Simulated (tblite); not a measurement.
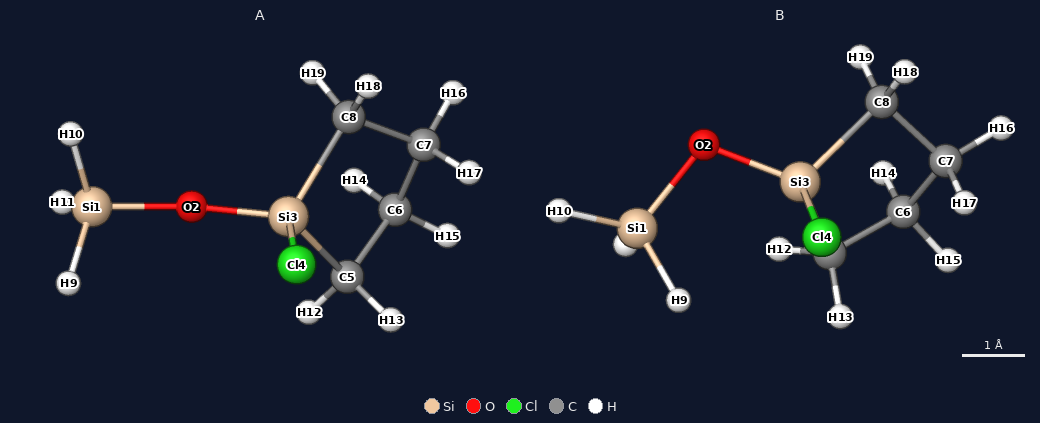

Two geometries of C₄H₁₁ClOSi₂, drawn at one scale. One is the start of a relaxation, the other its converged end. A ball-and-stick model, seen from a free direction.

These are results of GFN2-xTB geometry optimisation, gas phase (tblite 0.8.0), not measurements. 

Which of the two is the end point?

Answer. Structure A is the relaxed one. The atom that moves furthest after the best rigid fit is H9 (1.49 Å). Largest moves by element: H 1.49 Å, O 1.03 Å, C 0.72 Å, Si 0.58 Å, Cl 0.45 Å. Among the contacts that change: Si1–Si3 2.754 → 3.198 Å, Si1–O2 1.733 → 1.628 Å, Si3–Cl4 2.110 → 2.020 Å, O2–Si3 1.678 → 1.616 Å. Bond angles that change, for instance: Si1–O2–Si3 107.7° → 160.5°, Si3–C5–H12 106.7° → 114.6°, Si3–C8–C7 96.9° → 103.2°. Groups turn about O2–Si3 by about 75°, Si1–O2 by about 70°, Si3–C5 by about 25°. Over 93 geometry steps the energy falls by 98.3 kJ/mol.

Run time: the GFN2-xTB geometry optimisation behind this (19 atoms in its input) took 0.83 s (wall time) on one thread of Arm Neoverse V2, with a peak memory of 0.18 GiB. The host was shared with other jobs.
